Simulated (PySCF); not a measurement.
## Electronic structure of C₄H₁₂OSi in real space

| atom | x (Å) | y (Å) | z (Å) |
| --- | --- | --- | --- |
| Si | 0.3365 | 1.0323 | 0.2753 |
| H | 0.2501 | 1.2686 | 1.7565 |
| C | 2.1320 | 0.7588 | -0.1887 |
| H | 2.7394 | 1.6415 | 0.0679 |
| H | 2.2325 | 0.5762 | -1.2703 |
| H | 2.5583 | -0.1052 | 0.3449 |
| C | -0.4114 | 2.4582 | -0.6654 |
| H | -1.4678 | 2.5967 | -0.3903 |
| H | -0.3627 | 2.2729 | -1.7496 |
| H | 0.1259 | 3.3957 | -0.4526 |
| O | -0.5883 | -0.3094 | -0.1031 |
| C | -0.4358 | -1.5690 | 0.4973 |
| C | -1.5999 | -2.4558 | 0.1190 |
| H | 0.5144 | -2.0390 | 0.1754 |
| H | -0.3804 | -1.4719 | 1.6006 |
| H | -1.5002 | -3.4516 | 0.5768 |
| H | -2.5460 | -2.0081 | 0.4576 |
| H | -1.6528 | -2.5738 | -0.9735 |

Geometry: PBE0-D3(BJ)/def2-SVP.

Theory: B3LYP/def2-SVPD, SCF density, gas phase (PySCF 2.14.0).

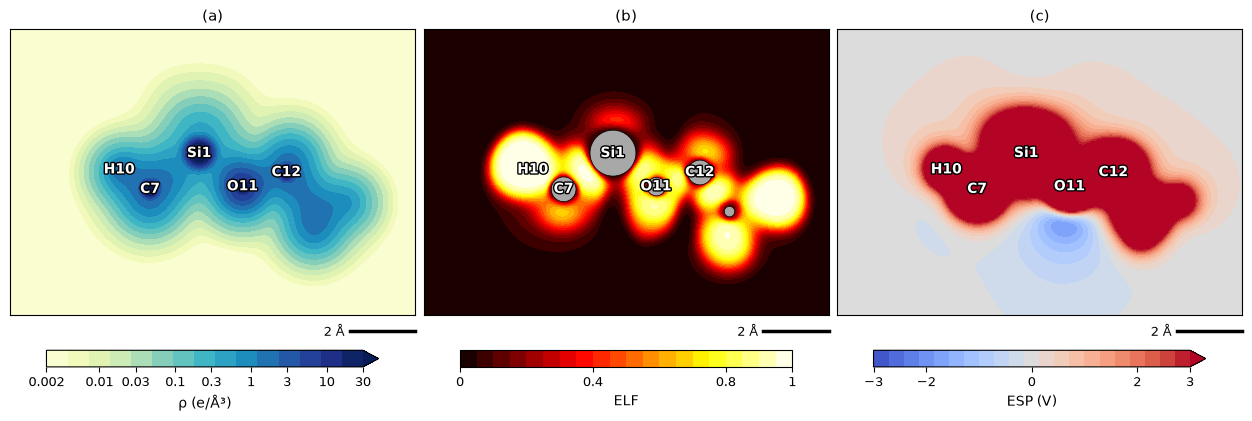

Figure 1. (a) total electron density; (b) electron localisation function; (c) electrostatic potential on the plane of atoms C7, Si1 and O11. Grey discs cover the atomic cores in the ELF map.

Q: Describe what can be read from this map.

A:
- Atoms in the plane: Si, C, H and O.
- C–O (1.40 Å): ρ is about 2.1 e/Å³ halfway, with its minimum of 1.7 e/Å³ about 0.5 Å from C; the ELF peaks at about 0.90 between the atoms, as expected for a shared but strongly polarised pair.
- Si–O (1.67 Å): ρ is about 1.1 e/Å³ halfway; the ELF peaks at about 0.90 between the atoms: a polar covalent bond.
- C–Si (1.86 Å): the density is about 0.99 e/Å³ at the midpoint; the ELF peaks at about 0.95 between the atoms (localised, covalent bonding).
- C–H (1.10 Å): the density is about 1.9 e/Å³ at the midpoint; the ELF climbs to about 1 towards the hydrogen, as it does in any bond to H (a covalent bond by its length).
- The ELF also peaks beside O11, away from the bonds: lone-pair regions.
- In this plane, outside the dense part of the molecule, the potential is most negative (−1.9 V) near O11.

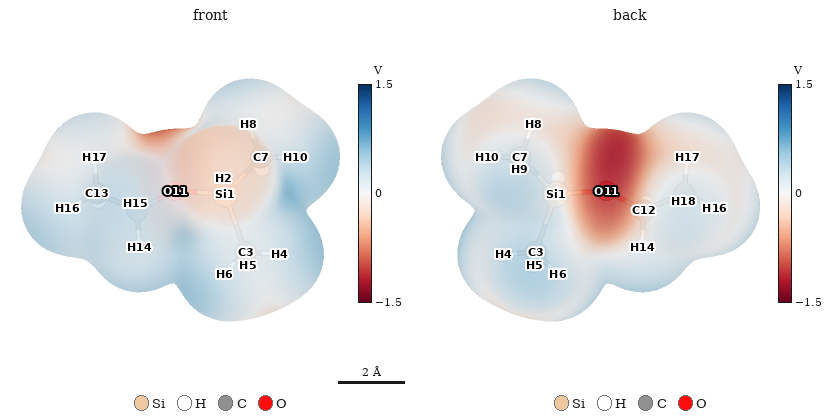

Figure 2. The molecular electrostatic potential painted on the density surface at 0.001 e/bohr³, seen from the front and from behind; red is negative and blue positive.

Q: Which sites attract a positive test charge, and which a negative one?

A: A positive charge is drawn to the negative regions and a negative charge to the positive ones. The most negative region (about −1.2 V, or −28 kcal/mol for a unit charge) lies over O11, the most positive (about +0.6 V, or +14 kcal/mol for a unit charge) over Si1. O11 is a likely acceptor of a hydrogen bond.

The TDDFT B3LYP/def2-SVPD run behind this (18 atoms in its input) took 2.9 min of wall time on one thread of Arm Neoverse V2, with a peak memory of 1 GiB. The host was shared with other jobs, which can slow a run.
